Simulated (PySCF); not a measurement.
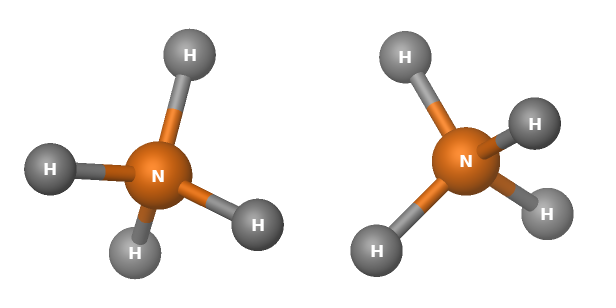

Both panels show the same species.

Charge −1, singlet. The geometry was computed by an optimisation with PBE0/def2-TZVPD.

Count the atoms of each element.

Answer. NH4(-), 5 atoms: 1 nitrogen and 4 hydrogen.

Give the symmetry (Schoenflies symbol).

Answer. Td.

The calculation behind this (5 atoms in its input) took 4.7 s of wall time on 4 threads (processor not recorded).
